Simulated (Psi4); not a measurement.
# C3H2N2 (malononitrile) at MP3/cc-pVDZ

What is the energy change on altering one bond length of C3H2N2 (malononitrile) at MP3/cc-pVDZ? 

The calculation is run with Psi4 1.11.

## Step 1: The system as given

C3H2N2: 7 atoms, total charge 0, spin state singlet. SMILES: `N#CCC#N`. Geometry: relaxed at PBE0-D4/def2-TZVP.

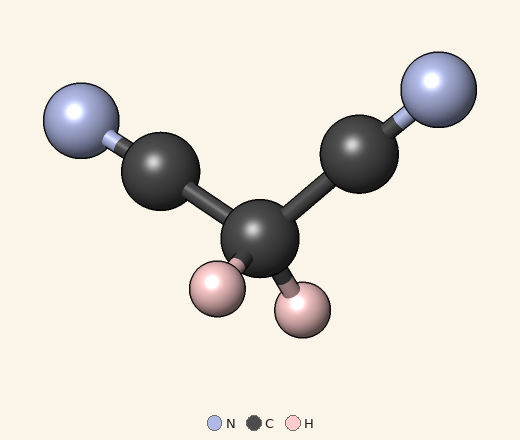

The structure, seen from a chosen angle (nitrogen light blue, carbon dark grey, hydrogen pink).

## Step 2: A single-point energy at MP3/cc-pVDZ

c3h2n2.json

```json
{
  "schema_name": "qcschema_input",
  "schema_version": 1,
  "molecule": {
    "schema_name": "qcschema_molecule",
    "schema_version": 2,
    "symbols": ["N", "C", "C", "C", "N", "H", "H"],
    "geometry": [-1.1067181, -4.19808328, 1.24325082, -0.73916637, -2.08916782, 0.89871595, -0.30725057, 0.60433441, 0.51479919, 1.2247504, 1.13387347, -1.71263989, 2.42699416, 1.60107046, -3.45553429, 0.6313386, 1.38488579, 2.18406987, -2.12996701, 1.56308696, 0.32730056],
    "molecular_charge": 0,
    "molecular_multiplicity": 1,
    "fix_symmetry": "c1"
  },
  "driver": "energy",
  "model": {
    "method": "mp3",
    "basis": "cc-pVDZ"
  },
  "keywords": {
    "puream": true,
    "e_convergence": 1e-09,
    "d_convergence": 1e-08,
    "scf_type": "pk",
    "num_frozen_docc": 5,
    "mp_type": "conv"
  }
}
```

Command:

```console
$ psi4 --qcschema c3h2n2.json -n 1 --memory 2200MB
```

stdout:

```text
[...]
  Running in c1 symmetry.
[...]
  Nuclear repulsion =  125.494772572845463
[...]
  Multiplicity = 1
[...]
  Nalpha       = 17
  Nbeta        = 17
[...]
    Number of basis functions: 80
[...]
   @RHF iter   1:  -223.50339571205240   -1.19499e+00   6.58749e-03 DIIS/ADIIS
[...]
   @RHF iter  12:  -223.66125536747421   -8.01492e-12   8.41244e-09 DIIS
[...]
    Orbital Energies [Eh]
    ---------------------
    Doubly Occupied:
       1A    -15.609663     2A    -15.609662     3A    -11.360250
       4A    -11.313113     5A    -11.313099     6A     -1.264284
       7A     -1.250350     8A     -1.113817     9A     -0.792247
      10A     -0.729909    11A     -0.694710    12A     -0.589042
      13A     -0.583600    14A     -0.507636    15A     -0.503854
      16A     -0.491933    17A     -0.481165
[...]
  @RHF Final Energy:  -223.66125536747421
   => Energetics <=
    Nuclear Repulsion Energy =            125.4947725728454628
    One-Electron Energy =                -549.8953868992011849
    Two-Electron Energy =                 200.7393589588814962
    Total Energy =                       -223.6612553674742117
[...]
 Multipole Moments:
 ------------------------------------------------------------------------------------
     Multipole            Electronic (a.u.)      Nuclear  (a.u.)        Total (a.u.)
 ------------------------------------------------------------------------------------
 L = 1.  Multiply by 2.5417464519 to convert [e a0] to [Debye]
 Dipole X            :          0.4730915           -1.0318886           -0.5587971
 Dipole Y            :         -0.9306898            2.0298453            1.0991555
 Dipole Z            :         -0.7929043            1.7292235            0.9363192
 Magnitude           :                                                    1.5482540
[...]
	SCS-MP2 Total Energy (a.u.)        :  -224.32810778084396
	SOS-MP2 Total Energy (a.u.)        :  -224.31849541353060
[...]
	SOS-PI-MP2 Total Energy (a.u.)     :  -224.36905234015032
[...]
	MP2 Total Energy (a.u.)            :  -224.34733251547075
[...]
	SCS-MP3 Total Energy (a.u.)        :  -224.32957975262153
[...]
	MP3 Total Energy (a.u.)            :  -224.35322040258100
[...]
```

The result, in JSON:

```text
{
 "driver": "energy",
 "model": {
  "method": "mp3",
  "basis": "cc-pVDZ"
 },
 "success": true,
 "return_result": -224.353220402581,
 "properties": {
  "calcinfo_nbasis": 80,
  "calcinfo_nmo": 80,
  "calcinfo_nalpha": 17,
  "calcinfo_nbeta": 17,
  "calcinfo_natom": 7,
  "nuclear_repulsion_energy": 125.49477257284546,
  "return_energy": -224.353220402581,
  "scf_one_electron_energy": -549.8953868992012,
  "scf_two_electron_energy": 200.7393589588815,
  "scf_dipole_moment": [-0.5587970652657201, 1.099155504287, 0.9363191650446023],
  "scf_total_energy": -223.6612553674742,
  "scf_iterations": 12,
  "mp2_same_spin_correlation_energy": -0.18050788179931274,
  "mp2_opposite_spin_correlation_energy": -0.5055692661972259,
  "mp2_singles_energy": 0.0,
  "mp2_doubles_energy": -0.6860771479965385,
  "mp2_correlation_energy": -0.6860771479965422,
  "mp2_total_energy": -224.34733251547075
 }
}
```

Run time: 11 s. Hardware: 1 thread of Intel Xeon Platinum 8259CL at 2.50GHz (Skylake/Cascade Lake), shared host; peak memory 0.44 GiB.

## Step 3: The distorted shape

c3h2n2.inp

```
memory 2200 mb

molecule {
  0 1
  N     -0.991019    -2.361647     1.247282
  C     -0.796519    -1.245657     1.064962
  C     -0.567959     0.179683     0.861802
  C      0.648110     0.600020    -0.906290
  N      1.284310     0.847250    -1.828590
  H     -0.071279     0.592733     1.745142
  H     -1.532499     0.687033     0.762582
  symmetry c1
  no_reorient
  no_com
}

set globals {
  basis           cc-pVDZ
  puream          true
  e_convergence   1e-09
  d_convergence   1e-08
  scf_type        pk
  num_frozen_docc 5
  mp_type         conv
}

e, wfn = energy('mp3', return_wfn=True)
```

Command:

```console
$ psi4 c3h2n2.inp c3h2n2.out -n 1
```

c3h2n2.out:

```text
[...]
  Running in c1 symmetry.
[...]
  Nuclear repulsion =  113.799789361846280
[...]
  Multiplicity = 1
[...]
  Nalpha       = 17
  Nbeta        = 17
[...]
    Number of basis functions: 80
[...]
   @RHF iter   1:  -223.36851768031082   -1.72051e+00   6.85728e-03 DIIS/ADIIS
[...]
   @RHF iter  14:  -223.54116420945314   -4.32010e-12   6.85262e-09 DIIS
[...]
    Orbital Energies [Eh]
    ---------------------
    Doubly Occupied:
       1A    -15.635447     2A    -15.582241     3A    -11.433766
       4A    -11.333883     5A    -11.304927     6A     -1.277566
       7A     -1.222136     8A     -1.084419     9A     -0.757848
      10A     -0.699637    11A     -0.633178    12A     -0.605629
      13A     -0.553393    14A     -0.513929    15A     -0.488369
      16A     -0.476643    17A     -0.476579
[...]
  @RHF Final Energy:  -223.54116420945314
   => Energetics <=
    Nuclear Repulsion Energy =            113.7997893618462797
    One-Electron Energy =                -526.5227313891830363
    Two-Electron Energy =                 189.1817778178836420
    Total Energy =                       -223.5411642094531430
[...]
 Multipole Moments:
 ------------------------------------------------------------------------------------
     Multipole            Electronic (a.u.)      Nuclear  (a.u.)        Total (a.u.)
 ------------------------------------------------------------------------------------
 L = 1.  Multiply by 2.5417464519 to convert [e a0] to [Debye]
 Dipole X            :          6.2656407           -7.2734595           -1.0078188
 Dipole Y            :         23.6723090          -22.8973145            0.7749945
 Dipole Z            :         -7.0468476            8.6198194            1.5729718
 Magnitude           :                                                    2.0225121
[...]
	SCS-MP2 Total Energy (a.u.)        :  -224.22028930640585
	SOS-MP2 Total Energy (a.u.)        :  -224.21221261644632
[...]
	SOS-PI-MP2 Total Energy (a.u.)     :  -224.26383172467658
[...]
	MP2 Total Energy (a.u.)            :  -224.23644268632481
[...]
	SCS-MP3 Total Energy (a.u.)        :  -224.22202944397054
[...]
	MP3 Total Energy (a.u.)            :  -224.24340323658359
[...]
```

Wall time 10 s (1 thread of Intel Xeon Platinum 8259CL at 2.50GHz (Skylake/Cascade Lake), shared host); peak memory 0.44 GiB.

## Step 4: Summary of results

At MP3/cc-pVDZ, 5 core orbitals frozen:

| quantity | value |
| --- | --- |
| first shape: total energy | -224.35322 Eh |
| first shape: HOMO energy (Hartree–Fock orbitals) | -13.09 eV |
| first shape: LUMO energy (Hartree–Fock orbitals) | 3.61 eV |
| first shape: HOMO–LUMO gap (Hartree–Fock orbitals) | 16.70 eV |
| first shape: correlation energy (5 core orbitals frozen) | -692.0 mEh |
| distorted shape: total energy | -224.24340 Eh |
| distorted shape: HOMO energy (Hartree–Fock orbitals) | -12.97 eV |
| distorted shape: LUMO energy (Hartree–Fock orbitals) | -0.05 eV |
| distorted shape: HOMO–LUMO gap (Hartree–Fock orbitals) | 12.92 eV |
| distorted shape: correlation energy (5 core orbitals frozen) | -702.2 mEh |
| energy change with the C3–C4 bond stretched from 1.458 to 2.187 Å | 2.988 eV |

What this shows: With the C3–C4 bond stretched from 1.458 to 2.187 Å the energy rises by 2.99 eV (69 kcal/mol). The first shape isn't relaxed at this level, so the change isn't measured from a minimum.
